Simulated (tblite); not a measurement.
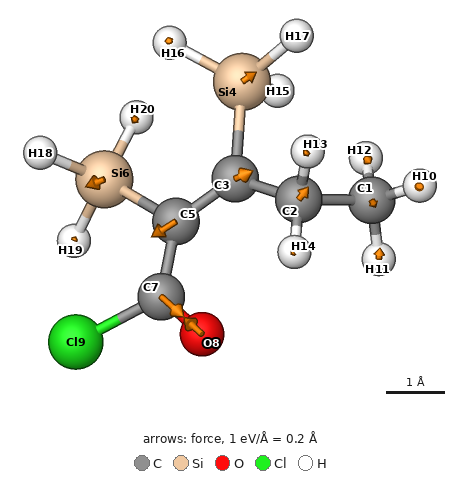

Starting geometry of C₅H₁₁ClOSi₂ with the computed forces as orange arrows. A ball-and-stick model, seen from a free direction.

Method: tblite, GFN2-xTB geometry optimisation, gas phase. 

### Is this structure relaxed? If not, where do the atoms go?

It isn't relaxed: the largest force vector, on C7, is 3.43 eV/Å. The final displacements have little in common with the starting forces (cosine between the two patterns 0.20). The largest moves after the best rigid fit, 1.02 Å, are those of O8 and Cl9. By element the largest moves are O 1.02 Å, Cl 1.02 Å, H 0.73 Å, C 0.35 Å, Si 0.32 Å. Near-neighbour distances that change, for instance: Si4–Si6 3.013 → 3.506 Å, C7–O8 1.238 → 1.186 Å, C5–Si6 1.857 → 1.900 Å, C3–C5 1.304 → 1.344 Å. Bond angles that change, for instance: C3–C5–Si6 116.0° → 126.5°, C5–C7–Cl9 116.5° → 109.7°, C3–C2–H14 118.3° → 111.6°. Among other motions, groups turn about C5–C7 by about 50°, C1–C2 by about 20°. Over 100 geometry steps the energy falls by 21.4 kcal/mol.

Timing: the GFN2-xTB geometry optimisation behind this (20 atoms in its input) took 1.1 s of wall time on one thread of Arm Neoverse V1, with a peak memory of 0.18 GiB. The host was shared with other jobs, which can slow a run.
